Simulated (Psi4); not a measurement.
# C2HFN− (SMILES N#C[CH-]F), run twice

Wanted: the vertical excitations of C2HFN−, TDHF/3-21G (density fitting, save jk yes).

The calculation is run with Psi4 1.11.

3 further runs of the same task are left out: 3 set aside as unsound or not needed.

### 1 The molecule

C2HFN− has 5 atoms, charge -1, and is taken as a singlet. As SMILES, `N#C[CH-]F`. The shape is that of a GFN2-xTB (4 decimals) optimisation.

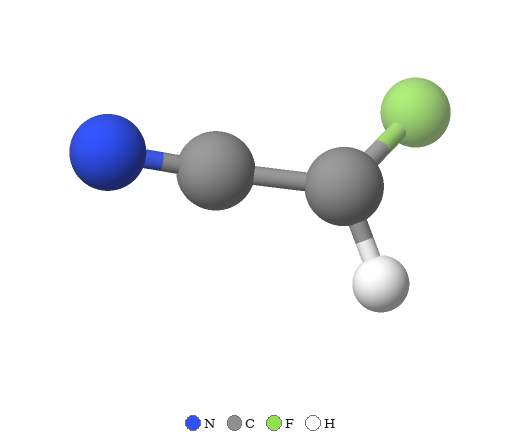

The structure, seen from a chosen angle (nitrogen blue, carbon grey, fluorine green, hydrogen white).

### 2 First attempt

The input, c2hfn.sdf:

```

     RDKit          3D

  5  4  0  0  0  0  0  0  0  0999 V2000
   -0.6536   -1.0932    1.5473 N   0  0  0  0  0  0  0  0  0  0  0  0
   -0.2669   -0.4686    0.6315 C   0  0  0  0  0  0  0  0  0  0  0  0
    0.3333    0.3966   -0.2322 C   0  0  0  0  0  0  0  0  0  0  0  0
   -0.5512    1.1598   -1.0835 F   0  0  0  0  0  0  0  0  0  0  0  0
    1.1384    0.0054   -0.8630 H   0  0  0  0  0  0  0  0  0  0  0  0
  2  1  3  0
  3  2  1  0
  4  3  1  0
  5  3  1  0
M  CHG  1   3  -1
M  END
$$$$
```

The input, c2hfn.py:

```python
import psi4
from rdkit import Chem

psi4.set_memory('1600 MB')
psi4.set_num_threads(1)
psi4.set_output_file('run.log', False)

rd = Chem.SDMolSupplier('c2hfn.sdf', removeHs=False, sanitize=False)[0]
xyz = rd.GetConformer().GetPositions()
atoms = '\n'.join(f'{a.GetSymbol()} {x:.4f} {y:.4f} {z:.4f}' for a, (x, y, z) in zip(rd.GetAtoms(), xyz))
geom = psi4.geometry('0 1\n' + atoms + '\nsymmetry c1')

psi4.set_options({
    'basis': '3-21G',
    'scf_type': 'df',
    'save_jk': True,
})

from psi4.driver.procrouting.response.scf_response import tdscf_excitations
E, wfn = psi4.energy('hf', return_wfn=True)
states = tdscf_excitations(wfn, states=3, tda=False)
for k, s in enumerate(states, 1):
    print(f"root {k}: {s['EXCITATION ENERGY'] * 27.211386:.4f} eV  f = {s['OSCILLATOR STRENGTH (LEN)']:.4f}  {s['SYMMETRY']}")
print(f'hf energy: {E:.10f} Eh')
```

Launch:

```
$ python c2hfn.py
```

run.log:

```text
-----------------------------------------------------------------------
                               Psi4 1.11 release

    h
    h
    h

    -----------------------------------------------------------------------

    Memory:     1.5 GiB
    Threads:    1
                ecpint, einsums, f̶o̶r̶t̶e̶, gauxc, gcp, g̶d̶m̶a̶, geometric, g̶p̶u̶_̶d̶f̶c̶c̶,
                i̶n̶t̶e̶g̶r̶a̶t̶o̶r̶x̶x̶, i̶p̶i̶, libefp, m̶d̶i̶, m̶p̶2̶d̶, m̶r̶c̶c̶, ooo,
                o̶p̶e̶n̶f̶e̶r̶m̶i̶o̶n̶p̶s̶i̶4̶, pcmsolver, p̶s̶i̶4̶f̶o̶c̶k̶c̶i̶, p̶s̶i̶x̶a̶s̶,
                p̶y̶e̶i̶n̶s̶u̶m̶s̶, r̶e̶s̶p̶, s̶i̶m̶i̶n̶t̶, s̶n̶s̶m̶p̶2̶,
                v̶2̶r̶d̶m̶_̶c̶a̶s̶s̶c̶f̶
```

Standard output:

```text
Traceback (most recent call last):
  File "c2hfn.py", line 11, in <module>
    geom = psi4.geometry('0 1\n' + atoms + '\nsymmetry c1')
qcelemental.exceptions.ValidationError: Inconsistent or unspecified chg/mult: sys chg: None, frag chg: [0.0], sys mult: None, frag mult: [1]
```

Wall time 1.3 s (1 thread of Intel Xeon Platinum 8488C (Sapphire Rapids), shared host); peak memory 0.16 GiB.

### 3 What went wrong

The input was rejected.

The log says `qcelemental.exceptions.ValidationError: Inconsistent or unspecified chg/mult: sys chg: None, frag chg: [0.0], sys mult: None, frag mult: [1]`. The fault: charge and multiplicity as typed don't fit the electron count or the species meant. To mend it: charge -1 in place of 0. That is the species meant; for the charge typed, the multiplicity would have to change.

### 4 Try two

c2hfn.sdf is that of step 2.

The input, job.py:

```python
import psi4
from rdkit import Chem

psi4.set_memory('1600 MB')
psi4.set_num_threads(1)
psi4.set_output_file('psi4.out', False)

rd = Chem.SDMolSupplier('c2hfn.sdf', removeHs=False, sanitize=False)[0]
xyz = rd.GetConformer().GetPositions()
atoms = '\n'.join(f'{a.GetSymbol()} {x:.4f} {y:.4f} {z:.4f}' for a, (x, y, z) in zip(rd.GetAtoms(), xyz))
mol = psi4.geometry('-1 1\n' + atoms + '\nsymmetry c1')

options = {'basis': '3-21G', 'scf_type': 'df', 'save_jk': True}
psi4.set_options(options)

from psi4.driver.procrouting.response.scf_response import tdscf_excitations
E, wfn = psi4.energy('hf', molecule=mol, return_wfn=True)
states = tdscf_excitations(wfn, states=3, tda=False)
for k, s in enumerate(states, 1):
    print(f"root {k}: {s['EXCITATION ENERGY'] * 27.211386:.4f} eV  f = {s['OSCILLATOR STRENGTH (LEN)']:.4f}  {s['SYMMETRY']}")
print(f'hf energy: {E:.10f} Eh')
```

Launch:

```
$ python job.py
```

psi4.out:

```text
[...]
  Running in c1 symmetry.
[...]
  Nuclear repulsion =   90.997413006418483
[...]
  Multiplicity = 1
[...]
  Nalpha       = 15
  Nbeta        = 15
[...]
    Number of basis functions: 38
[...]
   @DF-RHF iter   1:  -228.77279178748427   -1.08954e+00   1.07161e-02 DIIS/ADIIS
[...]
   @DF-RHF iter  10:  -228.85750748750073   -1.00182e-08   6.12573e-07 DIIS
[...]
    Orbital Energies [Eh]
    ---------------------
    Doubly Occupied:
       1A    -25.882608     2A    -15.237879     3A    -10.979650
       4A    -10.969125     5A     -1.303384     6A     -0.984566
       7A     -0.732665     8A     -0.472811     9A     -0.414227
      10A     -0.392211    11A     -0.329661    12A     -0.301055
      13A     -0.269495    14A     -0.221090    15A     -0.051577
[...]
  @DF-RHF Final Energy:  -228.85750748750073
   => Energetics <=
    Nuclear Repulsion Energy =             90.9974130064184834
    One-Electron Energy =                -502.6258385461961211
    Two-Electron Energy =                 182.7709180522769259
    Total Energy =                       -228.8575074875007260
[...]
 Multipole Moments:
 ------------------------------------------------------------------------------------
     Multipole            Electronic (a.u.)      Nuclear  (a.u.)        Total (a.u.)
 ------------------------------------------------------------------------------------
 L = 1.  Multiply by 2.5417464519 to convert [e a0] to [Debye]
 Dipole X            :         -1.4524751            1.5864117            0.1339365
 Dipole Y            :          1.2198360           -1.0849757            0.1348603
 Dipole Z            :         -1.0682599            0.2093522           -0.8589077
 Magnitude           :                                                    0.8796867
[...]
**********                               WARNING                                **********
**********       The names of excited state variables changed between 1.5       **********
[...]
**********                               WARNING                                **********
**********  Length-gauge rotatory strengths are **NOT** gauge-origin invariant  **********
[...]
                                    Excitation Energy         Total Energy        Oscillator Strength             Rotatory Strength
[...]
Excited State    1 (1 A):   0.14282 au   319.03 nm f = 0.0048
[...]
Excited State    2 (1 A):   0.26113 au   174.48 nm f = 0.0855
[...]
Excited State    3 (1 A):   0.29738 au   153.21 nm f = 0.0178
[...]
**********                               WARNING                                **********
**********       The names of excited state variables changed between 1.5       **********
[...]
```

On the terminal:

```text
root 1: 3.8863 eV  f = 0.0048  A
root 2: 7.1058 eV  f = 0.0855  A
root 3: 8.0922 eV  f = 0.0178  A
hf energy: -228.8575074875 Eh
```

Run time: 3.6 s. Hardware: 1 thread of Intel Xeon Platinum 8488C (Sapphire Rapids), shared host; peak memory 0.22 GiB.

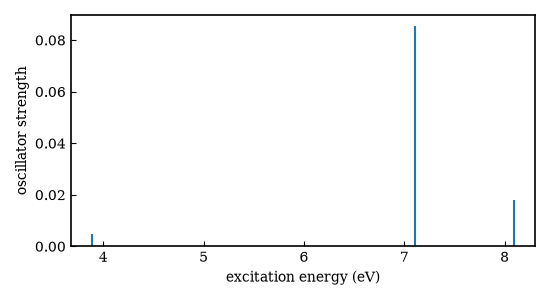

Vertical excitations as sticks.

The roots found:

| excited state | energy (eV) | strength | label |
| --- | --- | --- | --- |
| 1 | 3.886 | 0.0048 | A 1 |
| 2 | 7.106 | 0.0855 | A 1 |
| 3 | 8.092 | 0.0178 | A 1 |

### 5 Results

Level: TDHF/3-21G (density fitting, save jk yes).

| quantity | value |
| --- | --- |
| ground-state or mean-field energy | -228.85751 Eh |
| HOMO energy (Hartree–Fock orbitals) | -1.40 eV |
| LUMO energy (Hartree–Fock orbitals) | 11.37 eV |
| HOMO–LUMO gap (to an unbound level, set by the basis) | 12.77 eV |
| lowest excitation energy | 3.89 eV |

In words: The brightest of the 3 transitions from the ground state lies at 7.11 eV (174 nm, f = 0.085); the lowest, at 3.89 eV, has f = 0.005. For an anion, states without diffuse functions may be basis-held continuum.
